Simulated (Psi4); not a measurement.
**Single-point calculation of BSiH$_{3}$**

System: BSiH$_{3}$, multiplicity 3.
Method: MP2/may-cc-pVTZ, UHF, ZORA (Psi4 1.11).

The geometry comes from this level: GFN2-xTB.

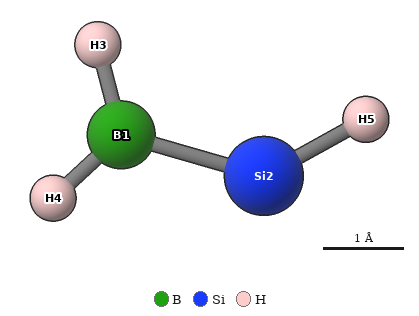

**Figure 1.** The structure (ball-and-stick view, seen on its broad side; atoms are numbered from 1 in the order of the input). Bond lengths as drawn: B–H 1.18 Å, B–Si 1.88 Å and H–Si 1.48 Å.

Input (job.dat)
```
memory 1.6 GB

molecule {
  0 3
  B     -0.206730    -0.708170     0.126670
  Si     0.760780     0.829450    -0.350440
  H     -1.303690    -0.620750     0.549520
  H      0.263590    -1.779740     0.010050
  H      0.486040     2.279200    -0.335800
  symmetry c1
}

set {
  basis         may-cc-pVTZ
  reference     uhf
  scf_type      df
  freeze_core   true
  mp2_type      df
  diis_max_vecs 8
  relativistic  zora
}

E, wfn = energy("mp2", return_wfn=True)
print_variables()
```

Command:
```bash
psi4 -n 1 job.dat job.out
```

Log
```
Psi4 1.11 release

Relativistic analytic gradients are not implemented yet, re-routing to finite differences.

   => Loading Basis Set <=

    Name: MAY-CC-PVTZ
    Role: ORBITAL
    Keyword: BASIS

         ---------------------------------------------------------
                                   SCF
                              UHF Reference
                        1 Threads,   1525 MiB Core
         ---------------------------------------------------------

  ==> Geometry <==

    Molecular point group: c1
    Full point group: C1

    Geometry (in Angstrom), charge = 0, multiplicity = 3:

       Center              X                  Y                   Z               Mass
    ------------   -----------------  -----------------  -----------------  -----------------
         B           -0.645912709330    -1.072056442778     0.321486031901    11.009305360000
         SI           0.321597290670     0.465563557222    -0.155623968099    27.976926534650
         H           -1.742872709330    -0.984636442778     0.744336031901     1.007825032230
         H           -0.175592709330    -2.143626442778     0.204866031901     1.007825032230
         H            0.046857290670     1.915313557222    -0.140983968099     1.007825032230

  Running in c1 symmetry.

  Rotational constants: A =      5.52334  B =      0.44377  C =      0.41076 [cm^-1]
  Rotational constants: A = 165585.42981  B =  13303.75948  C =  12314.37681 [MHz]
  Nuclear repulsion =   36.160537721189336

  Charge       = 0
  Multiplicity = 3
  Electrons    = 22
  Nalpha       = 12
  Nbeta        = 10

  ==> Algorithm <==

  SCF Algorithm Type is DF.
  DIIS enabled.
  MOM disabled.
  Fractional occupation disabled.
  Guess Type is SAD.
  Energy threshold   = 1.00e-08
  Density threshold  = 1.00e-08
  Integral threshold = 1.00e-12

  ==> Primary Basis <==

  Basis Set: MAY-CC-PVTZ
    Blend: MAY-CC-PVTZ
    Number of shells: 44
    Number of basis functions: 114
    Number of Cartesian functions: 127
    Spherical Harmonics?: true
    Max angular momentum: 3

   => Loading Basis Set <=

    Name: (MAY-CC-PVTZ AUX)
    Role: JKFIT
    Keyword: DF_BASIS_SCF

  ==> Integral Setup <==

  DFHelper Memory: AOs need 0.033 GiB; user supplied 1.118 GiB.
  SCF_SUBTYPE=INCORE selected. In-core MEM_DF algorithm will be used.
  Using in-core AOs.

  ==> MemDFJK: Density-Fitted J/K Matrices <==

    J tasked:                   Yes
    K tasked:                   Yes
    wK tasked:                   No
    Memory [MiB]:              1144
    Algorithm:                 Core
    Schwarz Cutoff:           1E-12
    Mask sparsity (%):       1.0157
    Fitting Condition:        1E-10

   => Auxiliary Basis Set <=

  Basis Set: (MAY-CC-PVTZ AUX)
    Blend: MAY-CC-PVTZ-JKFIT
    Number of shells: 98
    Number of basis functions: 308
    Number of Cartesian functions: 366
    Spherical Harmonics?: true
    Max angular momentum: 4

 OEINTS: Using relativistic (ZORA) kinetic integrals.

        ____  ____  ___  ___
       /_  / / __ \/ _ \/ _ |
        / /_/ /_/ / , _/ __ |
       /___/\____/_/|_/_/ |_|
      ========================

  ==> ZORA Details <==
    Total number of grid points: 1239910
    Total number of batches: 8404
    Using 1 thread(s)

  Minimum eigenvalue in the overlap matrix is 1.0757027352E-03.
  Reciprocal condition number of the overlap matrix is 1.5926926644E-04.
    Using symmetric orthogonalization.

  ==> Pre-Iterations <==

  SCF Guess: Superposition of Atomic Densities via on-the-fly atomic UHF (no occupation information).

   -------------------------
    Irrep   Nso     Nmo
   -------------------------
     A        114     114
   -------------------------
    Total     114     114
   -------------------------

  ==> Iterations <==

                           Total Energy        Delta E     RMS |[F,P]|

   @DF-UHF iter SAD:  -315.35392915110026   -3.15354e+02   0.00000e+00
   @DF-UHF iter   1:  -316.13781144213755   -7.83882e-01   2.27965e-03 ADIIS/DIIS
   @DF-UHF iter   2:  -316.19429260728759   -5.64812e-02   8.74411e-04 ADIIS/DIIS
   @DF-UHF iter   3:  -316.20407325251637   -9.78065e-03   3.00042e-04 ADIIS/DIIS
   @DF-UHF iter   4:  -316.20756425833520   -3.49101e-03   1.38661e-04 ADIIS/DIIS
   @DF-UHF iter   5:  -316.20849921774612   -9.34959e-04   8.27794e-05 DIIS
   @DF-UHF iter   6:  -316.20901241704996   -5.13199e-04   3.85579e-05 DIIS
   @DF-UHF iter   7:  -316.20913416401362   -1.21747e-04   1.04015e-05 DIIS
   @DF-UHF iter   8:  -316.20913953645032   -5.37244e-06   3.39937e-06 DIIS
   @DF-UHF iter   9:  -316.20914000333744   -4.66887e-07   1.13405e-06 DIIS
   @DF-UHF iter  10:  -316.20914004683607   -4.34986e-08   4.01236e-07 DIIS
   @DF-UHF iter  11:  -316.20914005222448   -5.38842e-09   1.26603e-07 DIIS
   @DF-UHF iter  12:  -316.20914005275898   -5.34499e-10   3.97477e-08 DIIS
   @DF-UHF iter  13:  -316.20914005281043   -5.14433e-11   1.37820e-08 DIIS
   @DF-UHF iter  14:  -316.20914005281600   -5.57066e-12   4.83939e-09 DIIS
  Energy and wave function converged.

  ==> Post-Iterations <==

   @Spin Contamination Metric:   1.092025269E-02
   @S^2 Expected:                2.000000000E+00
   @S^2 Observed:                2.010920253E+00
   @S   Expected:                1.000000000E+00
   @S   Observed:                1.000000000E+00

    Orbital Energies [Eh]
    ---------------------

    Alpha Occupied:

       1A    -69.144860     2A     -7.609760     3A     -6.169885
       4A     -4.254329     5A     -4.254214     6A     -4.244022
       7A     -0.773750     8A     -0.644782     9A     -0.513545
      10A     -0.472196    11A     -0.341910    12A     -0.322680

    Alpha Virtual:

      13A      0.040770    14A      0.044431    15A      0.054697
      16A      0.057550    17A      0.062344    18A      0.074984
      19A      0.081649    20A      0.105062    21A      0.151464
      22A      0.152903    23A      0.209200    24A      0.225528
      25A      0.288756    26A      0.302571    27A      0.322064
      28A      0.328450    29A      0.345929    30A      0.378180
      31A      0.425175    32A      0.430396    33A      0.433308
      34A      0.456321    35A      0.458153    36A      0.473835
      37A      0.551983    38A      0.555322    39A      0.589375
      40A      0.663551    41A      0.689177    42A      0.773597
      43A      0.775515    44A      0.911766    45A      0.920814
      46A      0.966573    47A      0.971128    48A      1.049169
      49A      1.123149    50A      1.153234    51A      1.170786
      52A      1.172473    53A      1.185472    54A      1.195896
      55A      1.219788    56A      1.268502    57A      1.294428
      58A      1.329551    59A      1.378043    60A      1.431572
      61A      1.446027    62A      1.455789    63A      1.541210
      64A      1.579209    65A      1.649512    66A      1.690526
      67A      1.721794    68A      1.735718    69A      1.780740
      70A      1.979097    71A      2.038129    72A      2.122879
      73A      2.195474    74A      2.217152    75A      2.251366
      76A      2.260988    77A      2.349038    78A      2.351416
      79A      2.383417    80A      2.618950    81A      2.652733
      82A      2.733991    83A      2.838120    84A      2.848138
      85A      2.945039    86A      3.139701    87A      3.394482
      88A      3.495978    89A      3.571970    90A      3.592760
      91A      3.631428    92A      3.826216    93A      3.879154
      94A      3.899989    95A      3.966446    96A      3.992476
      97A      4.124400    98A      4.205983    99A      4.243855
     100A      4.276553   101A      4.317012   102A      4.353549
     103A      4.416787   104A      4.501587   105A      4.558312
     106A      4.688275   107A      4.721920   108A      4.760424
     109A      4.946150   110A      5.048223   111A      5.095046
     112A      5.352232   113A      5.478135   114A      9.401081

    Beta Occupied:

       1A    -69.135182     2A     -7.607250     3A     -6.156446
       4A     -4.238611     5A     -4.230359     6A     -4.229229
       7A     -0.711679     8A     -0.595489     9A     -0.500403
      10A     -0.446625

    Beta Virtual:

      11A      0.006994    12A      0.029292    13A      0.044214
      14A      0.056867    15A      0.063856    16A      0.064866
      17A      0.082615    18A      0.083494    19A      0.103753
      20A      0.161298    21A      0.162220    22A      0.184807
      23A      0.236817    24A      0.244122    25A      0.317537
      26A      0.326606    27A      0.352895    28A      0.375432
      29A      0.389170    30A      0.409183    31A      0.445689
      32A      0.456789    33A      0.472041    34A      0.482215
      35A      0.512137    36A      0.518830    37A      0.574592
      38A      0.578984    39A      0.601627    40A      0.683426
      41A      0.715037    42A      0.794369    43A      0.799599
      44A      0.917617    45A      0.934892    46A      0.980314
      47A      0.992421    48A      1.075178    49A      1.137299
      50A      1.178511    51A      1.194693    52A      1.213717
      53A      1.226622    54A      1.230823    55A      1.242597
      56A      1.304814    57A      1.320319    58A      1.348817
      59A      1.402709    60A      1.444223    61A      1.469510
      62A      1.478575    63A      1.563789    64A      1.590129
      65A      1.664943    66A      1.697993    67A      1.735450
      68A      1.743405    69A      1.787759    70A      1.993675
      71A      2.049692    72A      2.128436    73A      2.207864
      74A      2.224136    75A      2.261244    76A      2.270297
      77A      2.357464    78A      2.357582    79A      2.405334
      80A      2.630965    81A      2.677305    82A      2.758671
      83A      2.847746    84A      2.856865    85A      2.953090
      86A      3.142515    87A      3.399926    88A      3.500507
      89A      3.577300    90A      3.598156    91A      3.633214
      92A      3.830114    93A      3.883685    94A      3.904826
      95A      3.967734    96A      3.993854    97A      4.129149
      98A      4.208030    99A      4.247061   100A      4.281717
     101A      4.318961   102A      4.354698   103A      4.420457
     104A      4.503626   105A      4.560337   106A      4.690842
     107A      4.722490   108A      4.762815   109A      4.948258
     110A      5.049245   111A      5.097763   112A      5.354549
     113A      5.479888   114A      9.404835

    Final Occupation by Irrep:
              A
    DOCC [    10 ]
    SOCC [     2 ]
    NA   [    12 ]
    NB   [    10 ]

  @DF-UHF Final Energy:  -316.20914005281600

   => Energetics <=

    Nuclear Repulsion Energy =             36.1605377211893355
    One-Electron Energy =                -508.1421503780746889
    Two-Electron Energy =                 155.7724726040693213
    Total Energy =                       -316.2091400528160534

  UHF NO Occupations:
  HONO-2 :   10  A 1.9953846
  HONO-1 :   11  A 1.0000000
  HONO-0 :   12  A 1.0000000
  LUNO+0 :   13  A 0.0046154
  LUNO+1 :   14  A 0.0005669
  LUNO+2 :   15  A 0.0001811
  LUNO+3 :   16  A 0.0000985

Computation Completed

Properties will be evaluated at   0.000000,   0.000000,   0.000000 [a0]

Properties computed using the SCF density matrix

 Multipole Moments:

 ------------------------------------------------------------------------------------
     Multipole            Electronic (a.u.)      Nuclear  (a.u.)        Total (a.u.)
 ------------------------------------------------------------------------------------

 L = 1.  Multiply by 2.5417464519 to convert [e a0] to [Debye]
 Dipole X            :          1.1535728           -1.1315862            0.0219866
 Dipole Y            :          0.3210528           -0.1045807            0.2164721
 Dipole Z            :         -0.4697981            0.4477001           -0.0220980
 Magnitude           :                                                    0.2187051

 ------------------------------------------------------------------------------------

	total time  =         23 seconds =       0.38 minutes

  //>>>>>>>>>>>>>>>>>>>>>>>>>>>>>>>>>>>//
  //               DFMP2               //
  //<<<<<<<<<<<<<<<<<<<<<<<<<<<<<<<<<<<//

   => Loading Basis Set <=

    Name: (MAY-CC-PVTZ AUX)
    Role: RIFIT
    Keyword: DF_BASIS_MP2

	 --------------------------------------------------------
	                          DF-MP2
	      2nd-Order Density-Fitted Moller-Plesset Theory
	              UMP2 Wavefunction,   1 Threads

	 --------------------------------------------------------

	 --------------------------------------------------------
	                 NBF =   114, NAUX =   311
	 --------------------------------------------------------
	   CLASS    FOCC     OCC    AOCC    AVIR     VIR    FVIR
	   ALPHA       6      12       6     102     102       0
	    BETA       6      10       4     104     104       0
	 --------------------------------------------------------

	-----------------------------------------------------------
	 ==================> DF-MP2 Energies <====================
	-----------------------------------------------------------
	 Reference Energy          =    -316.2091400528159966 [Eh]
	 Singles Energy            =      -0.0000000000000000 [Eh]
	 Same-Spin Energy          =      -0.0339030311115462 [Eh]
	 Opposite-Spin Energy      =      -0.1539004141368577 [Eh]
	 Correlation Energy        =      -0.1878034452484038 [Eh]
	 Total Energy              =    -316.3969434980643882 [Eh]
	-----------------------------------------------------------
	 ================> DF-SCS-MP2 Energies <==================
	-----------------------------------------------------------
	 SCS Same-Spin Scale       =       0.3333333333333333 [-]
	 SCS Opposite-Spin Scale   =       1.2000000000000000 [-]
	 SCS Same-Spin Energy      =      -0.0113010103705154 [Eh]
	 SCS Opposite-Spin Energy  =      -0.1846804969642292 [Eh]
	 SCS Correlation Energy    =      -0.1959815073347446 [Eh]
	 SCS Total Energy          =    -316.4051215601507465 [Eh]
	-----------------------------------------------------------

	total time  =          0 seconds =       0.00 minutes

  Variable Map:
  ----------------------------------------------------------------------------
  "CURRENT CORRELATION ENERGY"           =>      -0.187803445248
  "CURRENT ENERGY"                       =>    -316.396943498064
  "CURRENT REFERENCE ENERGY"             =>    -316.209140052816
  "CUSTOM SCS-MP2 CORRELATION ENERGY"    =>      -0.195981507335
  "CUSTOM SCS-MP2 TOTAL ENERGY"          =>    -316.405121560151
  "DD SOLVATION ENERGY"                  =>       0.000000000000
  "HF KINETIC ENERGY"                    =>     314.796728496189
  "HF POTENTIAL ENERGY"                  =>    -631.005868549005
  "HF TOTAL ENERGY"                      =>    -316.209140052816
  "HF VIRIAL RATIO"                      =>       2.004486741534
  "MP2 CORRELATION ENERGY"               =>      -0.187803445248
  "MP2 DOUBLES ENERGY"                   =>      -0.187803445248
  "MP2 OPPOSITE-SPIN CORRELATION ENERGY" =>      -0.153900414137
  "MP2 SAME-SPIN CORRELATION ENERGY"     =>      -0.033903031112
  "MP2 SINGLES ENERGY"                   =>      -0.000000000000
  "MP2 TOTAL ENERGY"                     =>    -316.396943498064
  "NUCLEAR REPULSION ENERGY"             =>      36.160537721189
  "ONE-ELECTRON ENERGY"                  =>    -508.142150378075
  "PCM POLARIZATION ENERGY"              =>       0.000000000000
  "PE ENERGY"                            =>       0.000000000000
  "SCF ITERATION ENERGY"                 =>    -316.209140052816
  "SCF ITERATIONS"                       =>      14.000000000000
  "SCF TOTAL ENERGY"                     =>    -316.209140052816
  "SCS-MP2 CORRELATION ENERGY"           =>      -0.195981507335
  "SCS-MP2 TOTAL ENERGY"                 =>    -316.405121560151
  "TWO-ELECTRON ENERGY"                  =>     155.772472604069

  Array Variable Map:
  ----------------------------------------------------------------------------
  "CURRENT DIPOLE"                       =>       0.021986631857 ... -0.022098022372 1 by 3
  "SCF DIPOLE"                           =>       0.021986631857 ... -0.022098022372 1 by 3
  "SCF TOTAL ENERGIES"                   =>    -315.353929151100 ... -316.209140052816 1 by 15

    Psi4 run time: 0:00:22.31
```

Results in brief

| quantity | value |
| --- | --- |
| outcome | converged |
| total energy | −316.396943 hartree |
| SCF energy | −316.209140 hartree |
| MP2 energy | −316.396943 hartree |
| correlation energy | −0.187803 hartree |
| basis functions | 114 |
| ⟨S²⟩ | 2.011 |
| hardware | 1 thread of AMD EPYC (Zen 5), 16 GiB of memory available, shared host |
| wall time | 23 s |
| peak memory | 0.45 GiB |

Remarks

Settings chosen away from the usual ones: diis_max_vecs set to 8.
